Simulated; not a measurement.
Single-point calculation, with input and output: ZnSnN2

The run: single-point calculation of ZnSnN2 (P4/mmm, 4 atoms in the cell). Method and program: DFT, r2SCAN, plane waves, PAW, no spin polarisation.

The structure was built on a prototype by a generator; it need not be a known phase. The geometry comes from this level: r2SCAN. It belongs to a series of runs on one base structure; here: drawn settings. Figures and captions count atoms from 1; the log counts them from 0 in places.

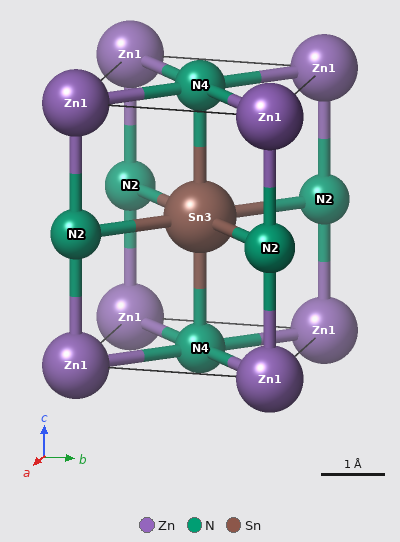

*The structure (ball-and-stick view of the cell of the calculation, seen slightly off an axis; atoms are numbered from 1 in the order of the input). An atom can appear more than once, as a periodic image.*

Near neighbours in the periodic cell (some may lie outside the picture): Zn has 6 N at 2.16 to 2.27 Å; N has 4 Sn at 2.27 Å and 2 Zn at 2.16 Å; Sn has 6 N at 2.16 to 2.27 Å; N has 2 Sn at 2.16 Å and 4 Zn at 2.27 Å.

Input:
```yaml
crystal:
  lattice:
    - [3.2065606088, 0.0, 0.0]
    - [0.0, 3.2065606088, 0.0]
    - [0.0, 0.0, 4.3142272673]
  atoms:
    - { symbol: Zn, position: [0.0, 0.0, 0.0] }
    - { symbol: "N", position: [0.0, 0.0, 0.5] }
    - { symbol: Sn, position: [0.5, 0.5, 0.5] }
    - { symbol: "N", position: [0.5, 0.5, 0.0] }
kpoints:
  mp_grid: { grid: [4, 4, 4] }
hamiltonian:
  xc: r2scan
scf:
  occupations: { method: fermi_dirac, width: 0.02 }
output:
  optics:
    e_range: [0, 30]
    de: 0.05
    sigma: 0.15
    scissors: 0
    scheme: gaussian
    drude_damping: 0.2
    bands: { spectra_wanted_up_to: 30 }
```

Machine: 4 threads of Arm Neoverse V2, 24 GiB of memory available, shared host.

Command:
```bash
dft run input.yaml --threads 4 --pin off --max-ram 3686MiB --backend cpu --events-out ev --progress --plain --runs-dir out
```

What the program printed:
```
Engine: dft, aarch64-unknown-linux-gnu
Pseudopotentials: kind: paw
Pseudopotential: Zn, paw, valence charge 12, recommended cutoff 500 eV (meta_gga), Zn.paw
Pseudopotential: N, paw, valence charge 5, recommended cutoff 500 eV (meta_gga), N.paw
Pseudopotential: Sn, paw, valence charge 14, recommended cutoff 500 eV (meta_gga), Sn.paw
Functional definition: r2SCAN
  parameter k0 = 0.174
  parameter k1 = 0.065
  parameter a1 = 4.9479
  exchange = r2scan_x(k0 = k0, k1 = k1, a1 = a1)
  correlation = r2scan_c
Crystal: 4 atoms, lattice volume = 44.359 Å³
Basis set: ecut = 500 eV, 1131 PW (Γ), exchange–correlation on 96×96×128 points (64 copies of the dense FFT grid, shifted against one another)
Bands: 22, of which v1, the nominal top of the filled ones, is band 18 counted from 1 (17 counted from 0)
Symmetry: 16 space group operations
Space group: P4/mmm (ITA 123), of the structure as read, at distance tolerance 3.5e-5 Å
k-points: 18 of 64
Non-local potential: Zn, projectors of the file, l = 0: 2, l = 1: 2, l = 2: 3, l = 3: 1
Non-local potential: N, projectors of the file, l = 0: 2, l = 1: 2, l = 2: 1
Non-local potential: Sn, projectors of the file, l = 0: 2, l = 1: 2, l = 2: 2, l = 3: 2
PAW form: soft (Blöchl's): semilocal exchange-correlation on the pseudo side does not see the compensation charge
PAW frozen core: Zn, regenerated for the run's functional (the file was generated under x = pbe(κ = 0.804, μ = 0.2195149727645171), c = pbe(β = 0.06672455060314922))
PAW frozen core: N, regenerated for the run's functional (the file was generated under x = pbe(κ = 0.804, μ = 0.2195149727645171), c = pbe(β = 0.06672455060314922))
PAW frozen core: Sn, regenerated for the run's functional (the file was generated under x = pbe(κ = 0.804, μ = 0.2195149727645171), c = pbe(β = 0.06672455060314922))
PAW one-centre angular grid: Zn, 590 points (default); XC on 261 of its mesh's 2673 points in the sphere
PAW one-centre angular grid: N, 302 points (default); XC on 160 Gauss nodes
PAW one-centre angular grid: Sn, 590 points (default); XC on 249 of its mesh's 2787 points in the sphere
Initial density: superposition of atomic densities (neutral atoms: chi_scale 0, normalization atom), corrected by the library's trained network
Initial wavefunctions: pseudopotential atomic-orbital guess
Functional: x = r2scan, c = r2scan; τ floored in thin density (d = 2e-4 eV/Å³)
SCF iter   1: F=—  HF=-10132.869108 eV  |F-HF|=—  |Δ(HF+E_count)|=         —  Δρ=1.94e-2  dr2=1.06e-1  dr2_τ=1.54e-1  ethr=1.77e-3  ⟨swp⟩=6.0  Hψ=1913  notcnv=0
preconditioner: auto → Kerker (q_TF=auto, 2.635 Å⁻¹)  [metal: Δε(μ)=0.020 eV  Ē_g=16.816 eV  σ=0.020 eV  W_gap=0.24  n_scr=14 (ndim 8)  ℏωp=33.5 eV  f_vac=0.000  D(μ)=1.47/eV (n_scr^D=14)]
SCF iter   2: F=—  HF=-10132.929581 eV  |F-HF|=—  |Δ(HF+E_count)|=   6.05e-2  Δρ=8.49e-3  dr2=3.01e-2  dr2_τ=4.51e-4  ethr=2.95e-4  ⟨swp⟩=2.2  Hψ=808  notcnv=0
SCF iter   3: F=—  HF=-10132.924987 eV  |F-HF|=—  |Δ(HF+E_count)|=   4.59e-3  Δρ=5.76e-3  dr2=1.19e-2  dr2_τ=2.61e-4  ethr=8.37e-5  ⟨swp⟩=2.1  Hψ=643  notcnv=0
SCF iter   4: F=—  HF=-10132.922422 eV  |F-HF|=—  |Δ(HF+E_count)|=   2.57e-3  Δρ=1.36e-3  dr2=1.39e-3  dr2_τ=5.45e-5  ethr=3.31e-5  ⟨swp⟩=2.1  Hψ=634  notcnv=0
SCF iter   5: F=—  HF=-10132.922351 eV  |F-HF|=—  |Δ(HF+E_count)|=   7.10e-5  Δρ=9.89e-4  dr2=5.45e-4  dr2_τ=6.48e-5  ethr=3.87e-6  ⟨swp⟩=2.4  Hψ=716  notcnv=0
SCF iter   6: F=—  HF=-10132.922245 eV  |F-HF|=—  |Δ(HF+E_count)|=   1.06e-4  Δρ=3.59e-4  dr2=1.31e-4  dr2_τ=7.18e-6  ethr=1.51e-6  ⟨swp⟩=2.1  Hψ=608  notcnv=0
SCF iter   7: F=—  HF=-10132.922217 eV  |F-HF|=—  |Δ(HF+E_count)|=   2.81e-5  Δρ=9.85e-5  dr2=8.83e-6  dr2_τ=1.69e-7  ethr=3.65e-7  ⟨swp⟩=2.1  Hψ=564  notcnv=0
SCF iter   8: F=—  HF=-10132.922215 eV  |F-HF|=—  |Δ(HF+E_count)|=   1.43e-6  Δρ=5.72e-5  dr2=1.93e-6  dr2_τ=1.20e-7  ethr=2.45e-8  ⟨swp⟩=2.1  Hψ=625  notcnv=0
SCF iter   9: F=—  HF=-10132.922214 eV  |F-HF|=—  |Δ(HF+E_count)|=   1.61e-6  Δρ=2.06e-5  dr2=2.34e-7  dr2_τ=1.27e-8  ethr=5.36e-9  ⟨swp⟩=2.1  Hψ=635  notcnv=0
SCF iter  10: F=—  HF=-10132.922214 eV  |F-HF|=—  |Δ(HF+E_count)|=   3.09e-8  Δρ=3.81e-6  dr2=4.13e-9  dr2_τ=1.24e-10  ethr=6.49e-10  ⟨swp⟩=2.2  Hψ=650  notcnv=0
SCF iter  11: F=—  HF=-10132.922214 eV  |F-HF|=—  |Δ(HF+E_count)|=   2.14e-9  Δρ=9.33e-7  dr2=2.73e-10  dr2_τ=1.40e-11  ethr=1.15e-11  ⟨swp⟩=2.0  Hψ=618  notcnv=0
SCF iter  12: F=—  HF=-10132.922214 eV  |F-HF|=—  |Δ(HF+E_count)|=  4.73e-11  Δρ=3.42e-7  dr2=5.55e-11  dr2_τ=1.43e-12  ethr=1.00e-12  ⟨swp⟩=2.0  Hψ=713  notcnv=0
SCF iter  13: F=-10132.922214 eV  HF=-10132.922214 eV  |F-HF|=1.82e-12  |Δ(HF+E_count)|=  1.82e-11  Δρ=1.26e-7  dr2=3.79e-12  dr2_τ=2.39e-13  ethr=1.00e-12  ⟨swp⟩=2.1  Hψ=1163  notcnv=0
SCF 1 converged in 13 iterations: F = -10132.922214 eV  dr2 = 3.79e-12
  greatest PAW one-centre occupation: 0.994 electrons in one spin orbital (limit 2), on the Sn atom at site 2 (counted from 0), in its partial waves of l = 2
```

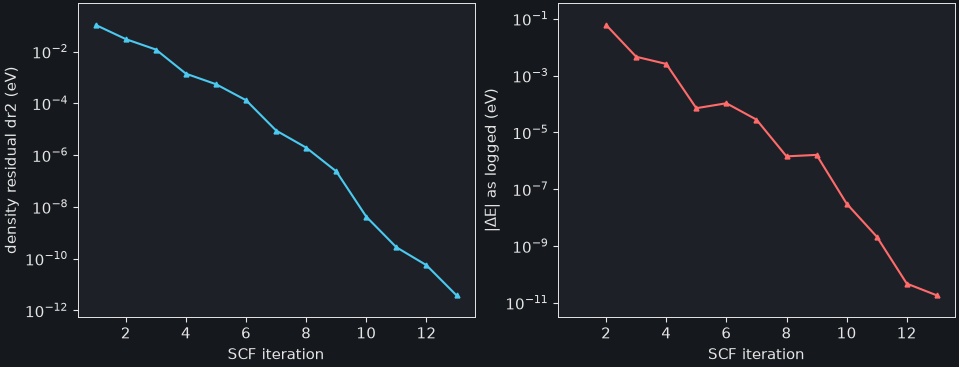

*Convergence of the self-consistent field: density residual dr2 and size of the energy change against the SCF iteration.*

The residual falls at every step.

```
NSCF: frozen V_eff on 18 k-points
Optics k sum: 0 of 18 k-points
Optics k sum: 1 of 18 k-points
Optics k sum: 2 of 18 k-points
Optics k sum: 3 of 18 k-points
Optics k sum: 4 of 18 k-points
Optics k sum: 5 of 18 k-points
Optics k sum: 6 of 18 k-points
Optics k sum: 7 of 18 k-points
Optics k sum: 8 of 18 k-points
Optics k sum: 9 of 18 k-points
Optics k sum: 10 of 18 k-points
Optics k sum: 11 of 18 k-points
Optics k sum: 12 of 18 k-points
Optics k sum: 13 of 18 k-points
Optics k sum: 14 of 18 k-points
Optics k sum: 15 of 18 k-points
Optics k sum: 16 of 18 k-points
Optics k sum: 17 of 18 k-points
Optics k sum: 18 of 18 k-points
Optics k sum: 0 of 18 k-points
Optics k sum: 1 of 18 k-points
Optics k sum: 2 of 18 k-points
Optics k sum: 3 of 18 k-points
Optics k sum: 4 of 18 k-points
Optics k sum: 5 of 18 k-points
Optics k sum: 6 of 18 k-points
Optics k sum: 7 of 18 k-points
Optics k sum: 8 of 18 k-points
Optics k sum: 9 of 18 k-points
Optics k sum: 10 of 18 k-points
Optics k sum: 11 of 18 k-points
Optics k sum: 12 of 18 k-points
Optics k sum: 13 of 18 k-points
Optics k sum: 14 of 18 k-points
Optics k sum: 15 of 18 k-points
Optics k sum: 16 of 18 k-points
Optics k sum: 17 of 18 k-points
Optics k sum: 18 of 18 k-points
Optics k sum: 0 of 18 k-points
Optics k sum: 1 of 18 k-points
Optics k sum: 2 of 18 k-points
Optics k sum: 3 of 18 k-points
Optics k sum: 4 of 18 k-points
Optics k sum: 5 of 18 k-points
Optics k sum: 6 of 18 k-points
Optics k sum: 7 of 18 k-points
Optics k sum: 8 of 18 k-points
Optics k sum: 9 of 18 k-points
Optics k sum: 10 of 18 k-points
Optics k sum: 11 of 18 k-points
Optics k sum: 12 of 18 k-points
Optics k sum: 13 of 18 k-points
Optics k sum: 14 of 18 k-points
Optics k sum: 15 of 18 k-points
Optics k sum: 16 of 18 k-points
Optics k sum: 17 of 18 k-points
Optics k sum: 18 of 18 k-points
Optics k sum: 0 of 18 k-points
Optics k sum: 1 of 18 k-points
Optics k sum: 2 of 18 k-points
Optics k sum: 3 of 18 k-points
Optics k sum: 4 of 18 k-points
Optics k sum: 5 of 18 k-points
Optics k sum: 6 of 18 k-points
Optics k sum: 7 of 18 k-points
Optics k sum: 8 of 18 k-points
Optics k sum: 9 of 18 k-points
Optics k sum: 10 of 18 k-points
Optics k sum: 11 of 18 k-points
Optics k sum: 12 of 18 k-points
Optics k sum: 13 of 18 k-points
Optics k sum: 14 of 18 k-points
Optics k sum: 15 of 18 k-points
Optics k sum: 16 of 18 k-points
Optics k sum: 17 of 18 k-points
Optics k sum: 18 of 18 k-points
Optics k sum: 0 of 18 k-points
Optics k sum: 1 of 18 k-points
Optics k sum: 2 of 18 k-points
Optics k sum: 3 of 18 k-points
Optics k sum: 4 of 18 k-points
Optics k sum: 5 of 18 k-points
Optics k sum: 6 of 18 k-points
Optics k sum: 7 of 18 k-points
Optics k sum: 8 of 18 k-points
Optics k sum: 9 of 18 k-points
Optics k sum: 10 of 18 k-points
Optics k sum: 11 of 18 k-points
Optics k sum: 12 of 18 k-points
Optics k sum: 13 of 18 k-points
Optics k sum: 14 of 18 k-points
Optics k sum: 15 of 18 k-points
Optics k sum: 16 of 18 k-points
Optics k sum: 17 of 18 k-points
Optics k sum: 18 of 18 k-points
output.optics: what the bands over the 57 summed would add to eps1, eps2 and the energy-loss function is held between a lower and an upper bound (7 Lanczos steps). eps1, eps2 and their loss function (loss_summed_bands) are given on every row as the summed bands alone make them. Along an axis, on a row where the two bounds hold the loss function to about 1 % of the greater of itself and 0.5 % of |1/eps|, its cell (loss_completed) is given, with the completed eps1 and eps2 that it is formed of (a cell that is left empty reads nan in the table and null in the record). The two bounds hold it so along every axis on all 600 rows up to 30.000 eV. The run works to bound the rows up to 30.000 eV and no higher ones: a peak of the loss function over that energy may be left empty with no warning. To have the run work for it, set output.optics.bands.spectra_wanted_up_to to a higher energy. perfect_screening_sum, loss_f_sum_n_eff and, beside carriers, perfect_screening_limit are those of loss_summed_bands: over the bounded function the two sums would run over rows that are not all bounded, and lack what the bands left out lay past the top of the energy grid. Bounded is said of the bands left out alone, which are those that the basis at basis.ecutwfc holds: it says nothing of that cutoff, of the k-point mesh, of what the sum inside its cells errs by (eps2_relative_error), of the factors of all_electron_strengths, nor of how far the SCF is converged. The bands left out are taken at the k-points, and what their mean over the points' cells stands off that by is in neither bound: the run's estimate of it, which the test of a row counts in, is 0.19 % of |eps| at the most among the values given; where the mean stood off by over 0.5 % the points' spread read 0.1 to 3 times that
SCF converged after 13 iterations
Free energy (F): -10132.922214 eV
Harris-Foulkes:  -10132.922214 eV  (|F-HF|=1.82e-12)
Internal energy: -10132.920647 eV  (E = F + TS)
E sigma→0 (E₀):  -10132.921430 eV
Entropy (-TS):   -0.001567 eV (-0.392 meV/atom)
Fermi energy:    13.641112 eV
--- Per-component energies (eV) ---
  E_band       = 87.923646
  E_kinetic    = 580.711759
  E_local      = -2297.017529  (includes V_loc(G=0)·N_el)
  E_nonlocal   = 682.681412
  E_hartree    = 1130.062935
  E_xc         = -615.825228
  E_vxc        = -323.995819  (∫ρ·V_xc dr)
  E_paw        = -6279.390992  (= ΣΔE_a)
  E_vpaw       = -833.077230  (= ΣTr[D̂ρ^β])
  E_aug_tail   = -0.000011  (compensation charges beyond the density's cutoff)
  E_vtau       = 18.495190  (kinetic-family band-sum trace: ∫τ·v_τ [+ j·A + Jᵃ·Aᵃ] dr)
  E_ewald      = -3334.636564
  E_core_change = 0.493572  (= ΣΔE_core)
  E_smearing   = -0.001567  (= −TS)
  E_closure    = 0.000000  (closes the sum)
  Σ components = -10132.922214   (vs F -10132.922214, Δ=0.00e0)
--- Band table (eV; the first three rows and the last of 18) ---
  k-point 0: bands = ["-9.4878", "-9.4174", "-9.1505", "-9.0776", "-9.0776", "-4.5539", "-0.3217", "6.3246", "7.2036", "7.4785", "7.4785", "7.5505", "7.9189", "9.2925", "9.2925", "11.6992", "12.0557", "12.4429", "12.4429", "15.9073", "20.5788", "24.0923"]
  k-point 1: bands = ["-9.4447", "-9.4170", "-9.1503", "-9.0817", "-9.0817", "-4.2037", "-1.1326", "6.1382", "7.2050", "7.3247", "7.3247", "7.5499", "8.1909", "9.7007", "9.7007", "10.4191", "12.2572", "12.2572", "14.3006", "17.3187", "20.8833", "23.1603"]
  k-point 2: bands = ["-9.4167", "-9.4013", "-9.1502", "-9.0859", "-9.0859", "-3.5765", "-2.1752", "6.2528", "7.2029", "7.2029", "7.2064", "7.5494", "7.7685", "10.1578", "10.1578", "10.2784", "11.9855", "11.9855", "16.7025", "19.1152", "21.3451", "21.3831"]
  k-point 17: bands = ["-9.6573", "-9.1600", "-9.1600", "-9.1344", "-9.0618", "-0.9786", "-0.7510", "5.8734", "5.8734", "6.5342", "6.8534", "7.7308", "8.0685", "8.2716", "8.2716", "9.3362", "9.3362", "10.2355", "17.3615", "20.0285", "21.7978", "21.7978"]
```

File optics_head.txt:
```
# E[eV]	eps2_interband_xx	eps2_interband_yy	eps2_interband_zz	eps2_interband_xy	eps2_interband_xz	eps2_interband_yz	eps1_interband_xx	eps1_interband_yy	eps1_interband_zz	eps1_interband_xy	eps1_interband_xz	eps1_interband_yz	eps2_xx	eps2_yy	eps2_zz	eps2_xy	eps2_xz	eps2_yz	eps1_xx	eps1_yy	eps1_zz	eps1
# format = dft-optics/6
# intraband_term = drude
# n_periodic_directions = 3
# eps1_interband_at_0(xx yy zz xy xz yz) = 29.944172 29.944172 21.557958 0.000000 0.000000 0.000000
# eps1_interband_at_0_completed(xx yy zz) = 30.009190 30.009190 21.621558
# k_sum = mesh_cells
# eps2_relative_error = 0.0027
# drude_weight_relative_error = 0.0983
# eps1_interband_at_0_relative_error = 0.0270
# f_sum_interband_n_eff(xx yy zz) = 26.653011 26.653011 26.717922
# f_sum_interband_n_eff_momentum_only(xx yy zz) = 15.788176 15.788176 15.723291
# fermi_ev = 13.484964
# fermi_mp_grid = 4 4 4
# fermi_mp_shift = 0 0 0
# occupation_method = fermi_dirac
# smearing_width_ev = 2e-2
# drude_damping_ev = 2e-1
# drude_plasma_energy_squared_ev2(xx yy zz xy xz yz) = 10.837190 10.837190 13.830947 0.000000 0.000000 0.000000
# drude_plasma_energy_ev(xx yy zz) = 3.291989 3.291989 3.718998
# f_sum_intraband_n_eff(xx yy zz) = 0.348645 0.348645 0.444958
# unresolved_interband_energy_squared_ev2(xx yy zz xy xz yz) = 0.000000 0.000000 0.000000 0.000000 0.000000 0.000000
# f_sum_unresolved_interband_n_eff(xx yy zz) = 0.000000 0.000000 0.000000
# f_sum_n_eff(xx yy zz) = 27.001656 27.001656 27.162880 of n_electrons = 36.000000
# loss_f_sum_n_eff(xx yy zz) = 27.001236 27.001236 27.161487
# perfect_screening_sum(xx yy zz) = 0.999998 0.999998 0.999998
# perfect_screening_sum_on_rows(xx yy zz) = 0.999999 0.999999 0.999998
# perfect_screening_limit(xx yy zz) = 1.000000 1.000000 1.000000
# the maxima of the summed bands' own loss function (the loss_summed_bands columns) are measured between the rows too: peak_sampling_summed_bands says what part of their heights the rows count for, and missed_extrema_summed_bands lists those of which they count for under four fifths, the half width
# peak_sampling_summed_bands_xx(least_part_sampled least_sampled_at_ev n_extrema n_missed) = 9.968316e-1 1.1573563336899702 18 0
# peak_sampling_summed_bands_yy(least_part_sampled least_sampled_at_ev n_extrema n_missed) = 9.968316e-1 1.15735633368997 18 0
# peak_sampling_summed_bands_zz(least_part_sampled least_sampled_at_ev n_extrema n_missed) = 9.596375e-1 1.176813195255921 21 0
# peak_sampling_completed and missed_extrema_completed say the same of the loss function that is bounded in the bands left out (the loss_completed columns), of its maxima between two points that are bounded alone
# peak_sampling_completed_xx(least_part_sampled least_sampled_at_ev n_extrema n_missed) = 9.984582e-1 14.777882908664601 17 0
# peak_sampling_completed_yy(least_part_sampled least_sampled_at_ev n_extrema n_missed) = 9.984582e-1 14.777882908664612 17 0
# peak_sampling_completed_zz(least_part_sampled least_sampled_at_ev n_extrema n_missed) = 9.559823e-1 1.1737420931971843 21 0
# n_bands = 57
# n_bands_set_by = photon_energy
# the loss_summed_bands columns' heights are not shown to be converged in n_bands (drawn for output.optics.bands)
# valid_up_to_ev = 37.373355
# evaluated_top_ev = 72.450000
# all_electron_strengths = true
# band_completion = completed
# the eps1, eps2 and loss_summed_bands columns, and eps_inf_summed_bands or eps1_interband_at_0, are the summed bands' own on every row. eps_inf is eps_inf_completed where that is given along all three axes. loss_summed_bands is the loss function of that eps1 and eps2 (beside carriers the total's).
# response = whole
# tolerance = 0.01
# method = lanczos_chains
# lanczos_steps = 7
# chains_run = together
# ended_by = wanted_rows_settled
# boundable_up_to_ev = 37.373355
# wanted_up_to_ev = 30.000000
# the run works to bound the rows up to wanted_up_to_ev and no higher ones, so that a peak of the completed columns over that energy may read nan with no warning: a higher spectra_wanted_up_to under output.optics.bands (a deck at auto types it in the place of auto) has the run work for it too
# change_inside_cells = 0.0019 (estimated)
# the bands left out are taken at the k-points, and what their mean over the points' cells stands off that by is in neither bound: this much, as a part of |eps| at the most among the values given, which the test of a row counts in (under method = linear_solves it holds an estimate of how far a sum a
# bound_at_0(xx yy zz) = bounded bounded bounded
# rows_by_bound_xx(bounded bounds_too_wide limited_by_band_error limited_by_mesh_spread above_boundable_range not_finite) = 600 0 0 0 0 0
# rows_by_bound_yy(bounded bounds_too_wide limited_by_band_error limited_by_mesh_spread above_boundable_range not_finite) = 600 0 0 0 0 0
# rows_by_bound_zz(bounded bounds_too_wide limited_by_band_error limited_by_mesh_spread above_boundable_range not_finite) = 600 0 0 0 0 0
# bounded_ranges_ev_xx = 0.050000-30.000000
# bounded_ranges_ev_yy = 0.050000-30.000000
# bounded_ranges_ev_zz = 0.050000-30.000000
```

Results in brief:

| quantity | value |
| --- | --- |
| outcome | converged |
| space group (tolerance 0.01 Å) | P4/mmm (123) |
| electrons treated | 36 |
| free energy | −10132.9222 eV |
| Fermi energy | 13.641 eV |
| band gap | none (metallic) |
| wall time | 16 s (CPU time 59 s) |
| peak memory | 0.93 GiB |

Settings chosen away from the usual ones: drawn settings. The program warns: the optical spectrum is taken on partly filled bands. The k-point mesh is coarse for a cell of this size, so the results may not be converged.
